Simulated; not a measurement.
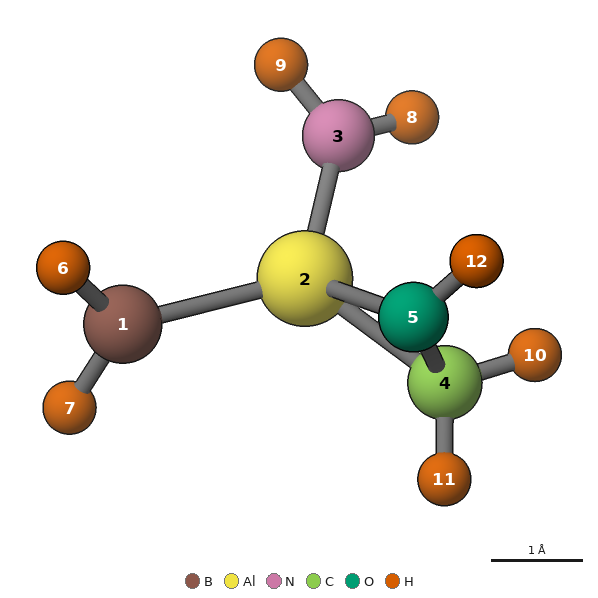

Orthographic view with a scale bar. Computed geometry: PBE0-D4/def2-TZVP optimisation. No frequency run is at hand to confirm it as a minimum.

Give an XYZ file in the frame of the picture: x to the right, y up, z towards the viewer, origin at the mean of the atomic positions.

```xyz
12
CH7AlBNO
B   -2.24  -0.46   0.23
Al  -0.23   0.04  -0.25
N    0.14   1.62  -1.00
C    1.32  -1.10   0.03
O    0.97  -0.38   1.32
H   -2.89   0.16   1.02
H   -2.82  -1.38  -0.27
H    0.96   1.82  -1.56
H   -0.49   2.40  -1.03
H    2.31  -0.80  -0.30
H    1.31  -2.17   0.25
H    1.67   0.24   1.55
```

Time and hardware: the PBE0-D4/def2-TZVP relaxation behind this (12 atoms in its input) took 3.4 min (wall time) on 4 threads of Arm Neoverse V1. The host was shared with other jobs. The program was a development build.
